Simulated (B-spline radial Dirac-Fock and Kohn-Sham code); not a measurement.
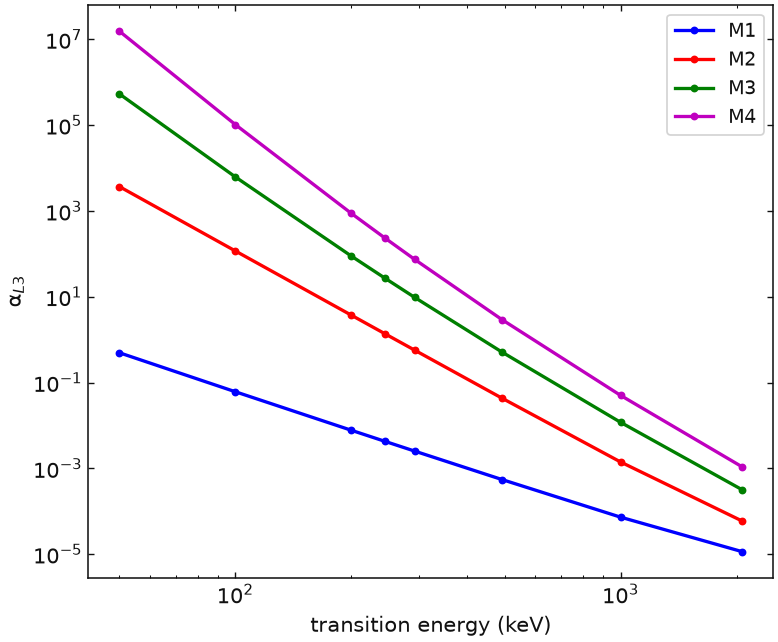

L3-subshell internal conversion coefficients against transition energy, at the marked points and joined by straight lines (also across edges). It refers to tennessine (Z = 117). Method: a Dirac–Hartree–Slater potential of the neutral atom, no hole, surface-current nucleus (computed with a B-spline radial atomic code).

Q: How do the multipoles rank at 1000 keV?

A: M4 (0.0504), M3 (0.0119), M2 (0.00141), M1 (7.29 × 10⁻⁵).
